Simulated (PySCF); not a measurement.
# C5H9FS2: runs on many settings

Aim: see how C5H9FS2 (`C[C@@]1(F)CCSSC1`) answers to the choice of functional, basis, grid and SCF options.

The runs use PySCF 2.14.0, with density-fitted response routines of our own; the level of theory stands in each step. All values are computed, except where a source is named. Atoms are numbered from 0 throughout.

## (1) The starting structure

17 atoms, charge 0, multiplicity 1; geometry from: GFN2-xTB.

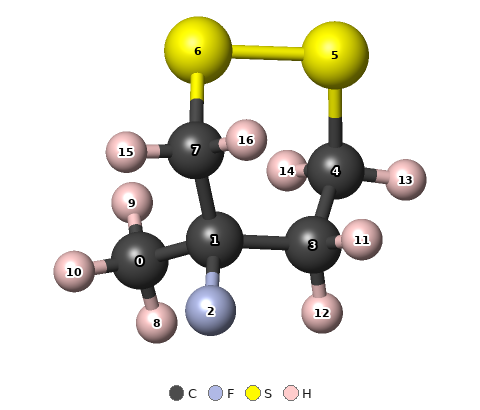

The starting geometry (carbon dark grey, fluorine light blue, sulfur yellow, hydrogen pink), atoms numbered; sticks join atoms by distance.

## (2) Nuclear shieldings: PBE0/pcSseg-1

What the job is given:

```
{"job": {"kind": "nmr", "xc": "PBE0", "basis": "pcSseg-1"}, "charge": 0, "multiplicity": 1}
C     -0.790963    -1.368121    -0.672314
C     -0.463243    -0.450130     0.497616
F     -0.814911    -1.132600     1.669349
C      1.036746    -0.150011     0.633869
C      1.637446     0.661049    -0.504239
S      0.928944     2.347610    -0.554389
S     -0.992615     1.833381    -0.987212
C     -1.325387     0.813841     0.486077
H     -0.131350    -2.232249    -0.670147
H     -0.688722    -0.835975    -1.613359
H     -1.817360    -1.715350    -0.578386
H      1.189047     0.385204     1.575167
H      1.562824    -1.105360     0.708144
H      2.704487     0.804603    -0.343121
H      1.478616     0.194582    -1.475286
H     -2.379768     0.545792     0.442068
H     -1.140789     1.415764     1.376252
```

Level: GIAO PBE0/pcSseg-1 NMR shielding, non-relativistic, gas phase.

Run with:

```console
> OMP_NUM_THREADS=1 python probes_run.py task.json out
```

The driver reads the jobs from task.json and runs them one after another.

The log of the run:

```text
coarse grid: 15344 points
cycle   1  E = -1091.3979323075  dE =  9.836e-01  |g| = 5.351e-01  |ddm| = 3.810e+00
cycle   2  E = -1091.3716595014  dE =  2.627e-02  |g| = 7.115e-01  |ddm| = 9.442e-01
cycle   3  E = -1091.4520969613  dE = -8.044e-02  |g| = 8.014e-02  |ddm| = 5.650e-01
cycle   4  E = -1091.4531570168  dE = -1.060e-03  |g| = 3.150e-02  |ddm| = 8.207e-02
cycle   5  E = -1091.4533664102  dE = -2.094e-04  |g| = 6.461e-03  |ddm| = 3.318e-02
cycle   6  E = -1091.4533765792  dE = -1.017e-05  |g| = 2.572e-03  |ddm| = 1.278e-02
cycle   7  E = -1091.4533781980  dE = -1.619e-06  |g| = 5.164e-04  |ddm| = 3.270e-03
final grid: 139488 points
cycle   8  E = -1091.5145226386  dE = -5.675e-05  |g| = 9.879e-03  |ddm| = 3.819e-02
cycle   9  E = -1091.5145004983  dE =  2.214e-05  |g| = 1.403e-02  |ddm| = 2.083e-02
cycle  10  E = -1091.5145452424  dE = -4.474e-05  |g| = 1.300e-03  |ddm| = 1.340e-02
cycle  11  E = -1091.5145455730  dE = -3.306e-07  |g| = 2.816e-04  |ddm| = 1.524e-03
cycle  12  E = -1091.5145455868  dE = -1.379e-08  |g| = 9.265e-05  |ddm| = 3.482e-04
cycle  13  E = -1091.5145455888  dE = -2.026e-09  |g| = 2.710e-05  |ddm| = 1.501e-04
cycle  14  E = -1091.5145455890  dE = -1.464e-10  |g| = 6.200e-06  |ddm| = 2.519e-05
converged SCF energy = -1091.5145455890

GIAO shielding tensors (ppm)
atom      isotropic    diamagn.    paramagn.     s11        s22        s33       span
  0 C      162.546     248.417     -85.871    144.691    155.583    187.364     42.673
  1 C       92.465     241.171    -148.706     55.160     69.018    153.215     98.055
  2 F      324.368     475.230    -150.862    286.115    316.227    370.762     84.647
  3 C      142.690     247.203    -104.513    136.942    140.278    150.850     13.907
  4 C      144.361     249.104    -104.743    130.677    136.105    166.302     35.625
  5 S      442.777    1054.461    -611.684    304.013    428.235    596.083    292.070
  6 S      459.058    1054.607    -595.549    340.158    366.198    670.817    330.659
  7 C      137.114     249.769    -112.655    123.452    140.629    147.262     23.811
  8 H       30.598      29.968       0.630     26.470     28.574     36.751     10.280
  9 H       29.155      29.443      -0.289     24.215     30.686     32.562      8.347
 10 H       30.411      29.551       0.860     26.549     27.673     37.011     10.463
 11 H       29.735      30.553      -0.818     26.432     28.292     34.481      8.050
 12 H       29.595      30.727      -1.132     25.601     28.015     35.169      9.568
 13 H       29.078      28.765       0.313     23.007     26.886     37.341     14.334
 14 H       28.795      29.540      -0.745     24.824     28.105     33.455      8.631
 15 H       29.099      30.075      -0.976     24.563     27.332     35.401     10.837
 16 H       28.779      29.753      -0.974     24.336     27.954     34.048      9.712
```

Wall time 34 s (1 thread of Arm Neoverse V2, shared host); peak memory 0.86 GiB.

Shifts follow as δ = σ(reference) − σ, with reference shieldings (ppm) from runs at the same level and on the same kind of geometry: 1H TMS 31.72, 13C TMS 186.9, 19F CFCl3 170.9, 33S CS2 504. The references are single molecules in the gas phase, so shifts against H2O, NH3, PH3, H3PO4 or CFCl3 are not on the usual liquid scales and can be off by tens of ppm. Atoms listed in one row are averaged.

```
      atoms                               environment  σ (ppm)  δ (ppm)  δ scaled to CDCl3
         C1  fully substituted sp3 carbon bonded to F     92.5     94.5               90.3
         C7                       sp3 CH2 bonded to S    137.1     49.8               42.3
         C3                         sp3 CH2 in a ring    142.7     44.2               41.3
         C4                       sp3 CH2 bonded to S    144.4     42.6               35.2
         C0                             methyl carbon    162.5     24.4               21.9
        H16        hydrogen on an sp3 CH2 bonded to S    28.78     2.94               2.87
        H14        hydrogen on an sp3 CH2 bonded to S    28.79     2.92               2.86
        H13        hydrogen on an sp3 CH2 bonded to S    29.08     2.64               2.59
        H15        hydrogen on an sp3 CH2 bonded to S    29.10     2.62               2.57
        H12          hydrogen on an sp3 CH2 in a ring    29.59     2.12               2.11
        H11          hydrogen on an sp3 CH2 in a ring    29.73     1.98               1.97
H8, H9, H10               hydrogen on a methyl carbon    30.05     1.66               1.67
         F2                 fluorine on an sp3 carbon    324.4   -153.4                  –
         S5                          disulfide sulfur      443       61                  –
         S6                          disulfide sulfur      459       45                  –
```

The scaled column applies a straight-line fit of computed shieldings to shifts measured in CDCl3, with any fitted terms for Cl, Br or S neighbours; 19F shifts take a fit of their own (root-mean-square error 0.16 ppm for H, 1.9 ppm for C).

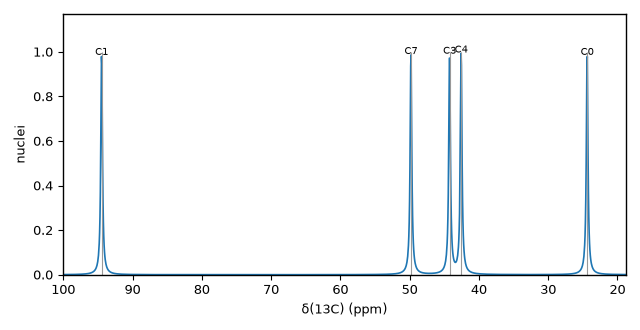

13C lines at the computed shifts, without couplings. Lines are broadened to a width of 0.28 ppm (Lorentzian).

The run also stored atomic charges by several schemes (e):

```
atoms  Mulliken    IAO  Hirshfeld  ESP fit
   C0     -0.19  -0.44      -0.14    -0.37
   C1      0.00   0.32       0.10     0.58
   F2     -0.33  -0.34      -0.11    -0.35
   C3     -0.15  -0.28      -0.09    -0.16
   C4     -0.34  -0.34      -0.07    -0.24
   S5     -0.02   0.02       0.00    -0.10
   S6     -0.03   0.03       0.01    -0.09
   C7     -0.26  -0.36      -0.09    -0.34
```

ESP fit charges:

C0 -0.37; C1 0.58; F2 -0.35; C3 -0.16; C4 -0.24; S5 -0.10; S6 -0.09; C7 -0.34; H8 0.11; H9 0.09; H10 0.10; H11 0.09; H12 0.07; H13 0.18; H14 0.11; H15 0.19; H16 0.13

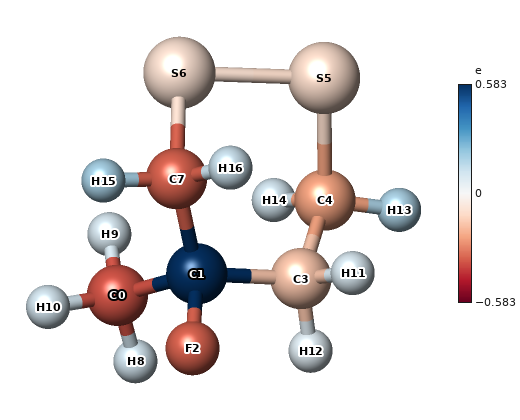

ESP fit charges, as colours on the atoms.

Mayer bond orders: C0–C1 1.01, C1–F2 0.85, C1–C3 1.01, C3–C4 1.00, C4–S5 0.98, S5–S6 1.01, S6–C7 0.98, C7–C1 0.97.

Ring of atoms C1, C3, C4, S5, S6, C7: NICS(0) -4.5, NICS(1) -3.0, NICS(1)zz 3.0 ppm (means of both faces). The ring holds saturated atoms, so no π current runs round it: these values come from its σ bonds, any local π bonds and neighbouring rings, and say nothing of aromaticity.

## (3) Excited states and response: PBE0/def2-SVPD

The job, as its differences from that of step 2:

```diff
@@ -1,2 +1,2 @@
-{"job": {"kind": "nmr", "xc": "PBE0", "basis": "pcSseg-1"}, "charge": 0, "multiplicity": 1}
+{"job": {"kind": "uv", "xc": "PBE0", "basis": "def2-SVPD", "nstates": 6, "ntriplets": 2}, "charge": 0, "multiplicity": 1}
 C     -0.790963    -1.368121    -0.672314
```

Method: TDDFT PBE0/def2-SVPD, vertical, gas phase, core orbitals frozen in the response.

The log of the run:

```text
coarse grid: 15344 points
cycle   1  E = -1090.9823258856  dE =  9.123e-01  |g| = 4.933e-01  |ddm| = 6.425e+00
cycle   2  E = -1090.9581486266  dE =  2.418e-02  |g| = 6.570e-01  |ddm| = 1.561e+00
cycle   3  E = -1091.0320651474  dE = -7.392e-02  |g| = 8.029e-02  |ddm| = 6.953e-01
cycle   4  E = -1091.0331767207  dE = -1.112e-03  |g| = 2.943e-02  |ddm| = 1.452e-01
cycle   5  E = -1091.0333646709  dE = -1.880e-04  |g| = 6.568e-03  |ddm| = 6.908e-02
cycle   6  E = -1091.0333757854  dE = -1.111e-05  |g| = 2.549e-03  |ddm| = 2.631e-02
cycle   7  E = -1091.0333775645  dE = -1.779e-06  |g| = 4.124e-04  |ddm| = 6.016e-03
final grid: 139488 points
cycle   8  E = -1091.1485968401  dE = -6.544e-05  |g| = 9.868e-03  |ddm| = 2.250e-01
cycle   9  E = -1091.1485744158  dE =  2.242e-05  |g| = 1.392e-02  |ddm| = 4.002e-02
cycle  10  E = -1091.1486198489  dE = -4.543e-05  |g| = 1.403e-03  |ddm| = 2.466e-02
cycle  11  E = -1091.1486203007  dE = -4.518e-07  |g| = 2.716e-04  |ddm| = 4.454e-03
cycle  12  E = -1091.1486203160  dE = -1.532e-08  |g| = 1.009e-04  |ddm| = 7.925e-04
cycle  13  E = -1091.1486203187  dE = -2.703e-09  |g| = 3.071e-05  |ddm| = 3.443e-04
cycle  14  E = -1091.1486203189  dE = -1.955e-10  |g| = 7.766e-06  |ddm| = 6.554e-05
converged SCF energy = -1091.1486203189

Static polarisability (au): isotropic 96.637, principal 83.304 100.213 106.394

Singlet excitations
state   eV       nm        f      main configurations
  1   4.3288    286.4   0.00693   H->L 0.98
  2   5.3084    233.6   0.00131   H-1->L 0.81, H->L+1 0.15
  3   5.5946    221.6   0.00002   H->L+1 0.69, H-1->L 0.16, H->L+2 0.13
  4   6.0219    205.9   0.01482   H->L+2 0.78, H->L+1 0.11
  5   6.2418    198.6   0.02048   H->L+3 0.81
  6   6.6065    187.7   0.00813   H-1->L+1 0.59, H->L+4 0.14

Triplet excitations (Tamm-Dancoff, eV): 3.6456 4.7061
```

It took 56 s on 1 thread of Arm Neoverse V2, shared host; peak memory 0.95 GiB.

Frontier orbitals and where they lie:

```
orbital     eV                      atoms
 HOMO−3  -9.67  F2 23 %, C0 16 %, C1 16 %
 HOMO−2  -9.11  S6 19 %, S5 16 %, F2 11 %
 HOMO−1  -7.57   S5 38 %, S6 33 %, C7 8 %
   HOMO  -6.56   S6 40 %, S5 40 %, C4 6 %
   LUMO  -0.69   S5 42 %, S6 42 %, C4 4 %
 LUMO+1   0.40  S5 34 %, S6 27 %, C4 11 %
 LUMO+2   0.51   S6 23 %, S5 15 %, C4 7 %
```

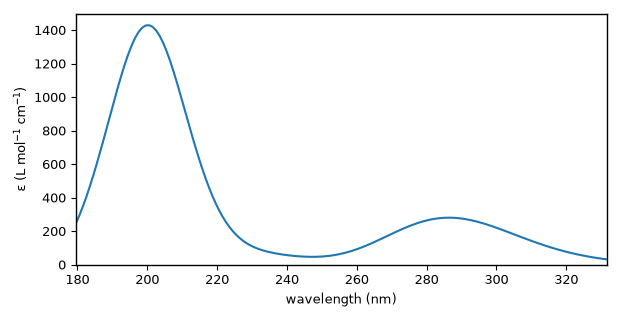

Absorption spectrum: each of the 6 states is a Gaussian band of 0.4 eV half-width at 1/e. Beyond the last state computed it falls off for lack of states.

Further results of this job:

```
           property  computed
  dipole moment (D)      1.63
polarisability (Å³)     14.32
 HOMO–LUMO gap (eV)      5.87
      −ε(HOMO) (eV)      6.56
```

## (4) Ultraviolet spectrum: KT2/def2-SVPD

The job, as its differences from that of step 3:

```diff
@@ -1,2 +1,2 @@
-{"job": {"kind": "uv", "xc": "PBE0", "basis": "def2-SVPD", "nstates": 6, "ntriplets": 2}, "charge": 0, "multiplicity": 1}
+{"job": {"kind": "uv", "xc": "KT2", "basis": "def2-SVPD", "nstates": 3, "ntriplets": 2, "tda": false, "scf": {"aux": "cc-pvdz-ri", "max_cycle": 73}}, "charge": 0, "multiplicity": 1}
 C     -0.790963    -1.368121    -0.672314
```

Level: TDDFT KT2/def2-SVPD, vertical, gas phase, core orbitals frozen in the response.

The log of the run:

```text
final grid: 139488 points
cycle   1  E = -1102.7580151619  dE =  7.823e-01  |g| = 6.521e-01  |ddm| = 7.417e+00
cycle   2  E = -1102.5962538000  dE =  1.618e-01  |g| = 1.149e+00  |ddm| = 2.307e+00
cycle   3  E = -1102.8452036888  dE = -2.489e-01  |g| = 1.656e-01  |ddm| = 1.360e+00
cycle   4  E = -1102.8510621390  dE = -5.858e-03  |g| = 4.424e-02  |ddm| = 3.244e-01
cycle   5  E = -1102.8514472716  dE = -3.851e-04  |g| = 1.553e-02  |ddm| = 1.416e-01
cycle   6  E = -1102.8515089302  dE = -6.166e-05  |g| = 6.625e-03  |ddm| = 6.156e-02
cycle   7  E = -1102.8515210442  dE = -1.211e-05  |g| = 1.269e-03  |ddm| = 1.427e-02
cycle   8  E = -1102.8515214534  dE = -4.092e-07  |g| = 3.612e-04  |ddm| = 4.035e-03
cycle   9  E = -1102.8515214828  dE = -2.943e-08  |g| = 1.348e-04  |ddm| = 1.026e-03
cycle  10  E = -1102.8515214878  dE = -4.966e-09  |g| = 3.504e-05  |ddm| = 3.927e-04
cycle  11  E = -1102.8515214879  dE = -8.231e-11  |g| = 3.108e-05  |ddm| = 1.375e-04
converged SCF energy = -1102.8515214879

Static polarisability (au): isotropic 101.451, principal 87.294 104.975 112.085

Singlet excitations
state   eV       nm        f      main configurations
  1   4.0436    306.6   0.00740   H->L 0.99
  2   4.9240    251.8   0.00078   H-1->L 0.99
  3   5.0841    243.9   0.00080   H->L+1 0.99

Triplet excitations (Tamm-Dancoff, eV): 3.4426 4.4048
```

Run time: 46 s. Hardware: 1 thread of Arm Neoverse V2, shared host; peak memory 0.67 GiB.

A normal end doesn't make this result sound: the fitting basis cc-pvdz-ri is not made for Coulomb and exchange fitting here. Its HOMO lies at -5.49 eV, against -6.56 eV in step 3 (PBE0/def2-SVPD), a different level, so the two don't compare directly.

(Continued in part 2 of 3.)
